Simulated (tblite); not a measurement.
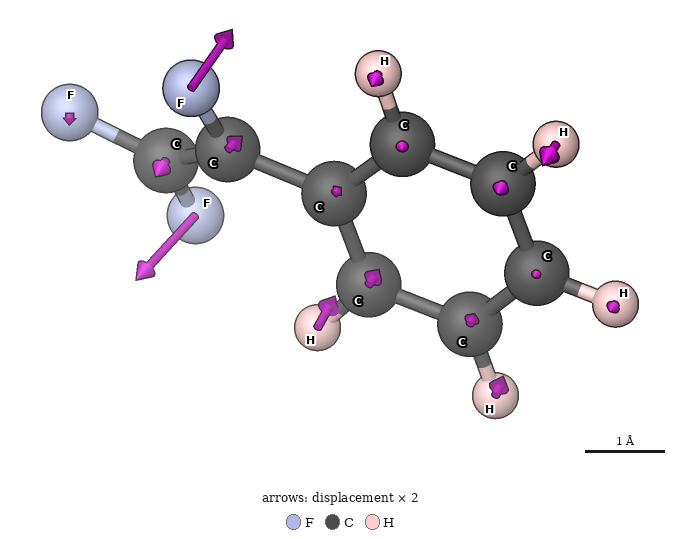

A relaxation of C₈H₅F₃. The starting structure is drawn; purple arrows show the displacements, 2 times their true length. The two geometries are superimposed by the best rigid fit.

The picture is a ball-and-stick view, seen from a free direction.

Level of theory: GFN2-xTB geometry optimisation, gas phase (tblite). 

Q: Atoms of which element are displaced furthest, and by how much?

A: Fluorine: up to 0.65 Å, against 0.31 Å for hydrogen.

Q: What did the optimiser do to the structure, and how much energy did it gain?

A: The energy falls by 0.179 eV in 74 geometry steps. The atom that moves furthest after the best rigid fit is an F atom (0.65 Å). By element the largest moves are F 0.65 Å, H 0.31 Å, C 0.18 Å. Some distances before and after: C–F 1.367 → 1.327 Å, C–F 1.373 → 1.353 Å, C–H 1.098 → 1.080 Å, C–C 1.476 → 1.458 Å. Among the angles between lasting bonds that change: F–C–F 118.8° → 110.1°, F–C–C 118.8° → 124.0°, F–C–C 122.4° → 125.9°. Among other motions, torsion angles change about C–C by about 25°.

The GFN2-xTB geometry optimisation behind this (16 atoms in its input) needed 0.79 s (wall time) on 2 threads of Intel Xeon Platinum 8259CL, with a peak memory of 0.18 GiB. The host was shared with other jobs, which can slow a run.
